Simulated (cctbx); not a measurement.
# Bonding in the diffraction of YRh₃B

YRh₃B in the cubic space group Pm3̄m, with a = 4.210 Å. Static structure factors of the conventional cell, from a PBE density from GPAW (a 550 eV cutoff and 6 × 6 × 6 k-points), are set against those of free spherical atoms at the same places. The geometry is the one relaxed with PBE.

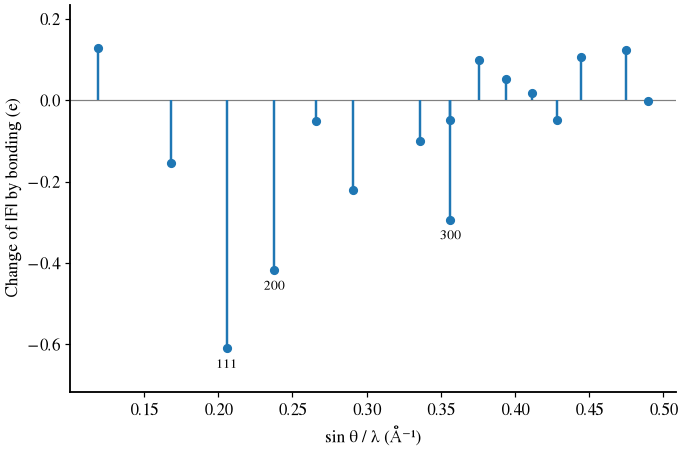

Among the reflections shown the largest change is on 111: |F| goes from 134.82 to 134.21 e, a change of −0.5 %.

| reflection | d (Å) | free atoms (e) | crystal (e) | change (e) |
| --- | --- | --- | --- | --- |
| 100 | 4.210 | 10.11 | 10.24 | 0.128 |
| 110 | 2.977 | 2.76 | 2.61 | −0.154 |
| 111 | 2.430 | 134.82 | 134.21 | −0.610 |
| 200 | 2.105 | 133.09 | 132.67 | −0.418 |
| 210 | 1.883 | 6.72 | 6.67 | −0.051 |
| 211 | 1.719 | 2.24 | 2.02 | −0.220 |
| 220 | 1.488 | 114.04 | 113.94 | −0.100 |
| 221 | 1.403 | 5.43 | 5.38 | −0.050 |

Whether YRh₃B takes this structure at room conditions isn't tested here.

Unless a measurement is named, the values are calculated.

Wall times in the study that this comes from, which may hold more runs than are used here (YBRh3), on shared hosts:

| program | run | level | atoms | k-mesh | cutoff | hardware | wall time |
| --- | --- | --- | --- | --- | --- | --- | --- |
| GPAW | SCF and density | PBE | 5 | 6×6×6 | 550 eV | 4 MPI ranks of Intel Xeon Platinum 8488C (Sapphire Rapids) | 15 s |
| cctbx | structure factors | – | – | – | – | 1 thread of Intel Xeon Platinum 8488C (Sapphire Rapids) | 0.22 s |

Each time is that of one step. Some steps read the files of earlier runs, which need not all be listed here.
